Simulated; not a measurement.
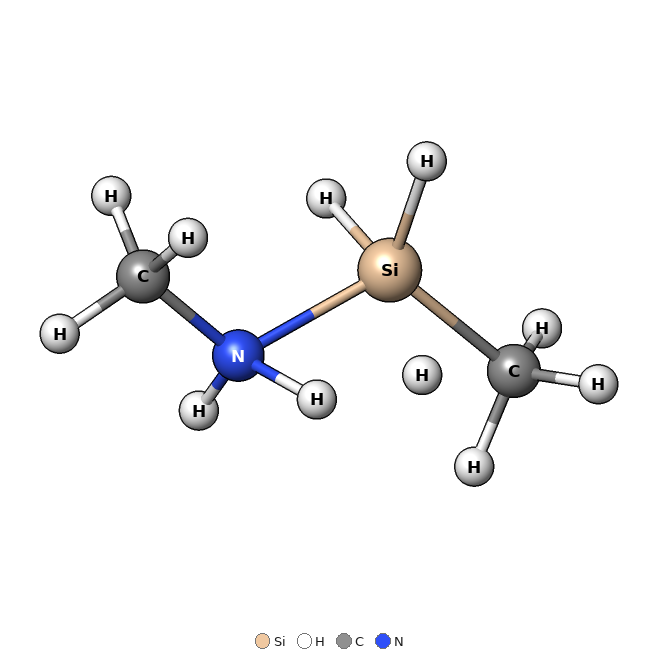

Sticks follow a distance rule. Harmonic vibrations computed with RKS PBE0-D4/def2-TZVP at a stationary point of the same level.

Question: Is this a minimum or a saddle point?

Answer: A first-order saddle point: one imaginary frequency, 1282i cm⁻¹.

Question: How many vibrational modes are there, and where do they lie?

Answer: 39 modes: 1282i, 86, 109, 131, 216, 242, 478, 528, 589, 691, 705, 734, 816, 872, 928, 957, 1033, 1053, 1082, 1156, 1272, 1328, 1444, 1446, 1449, 1488, 1505, 1520, 1557, 1911, 2033, 2223, 3048, 3048, 3121, 3123, 3136, 3158, 3522 cm⁻¹.

The PBE0-D4/def2-TZVP vibrational analysis behind this (15 atoms in its input) needed 4.3 min on 8 threads of Intel Xeon at 2.5 GHz. The host was shared with other jobs. The program was a development build.
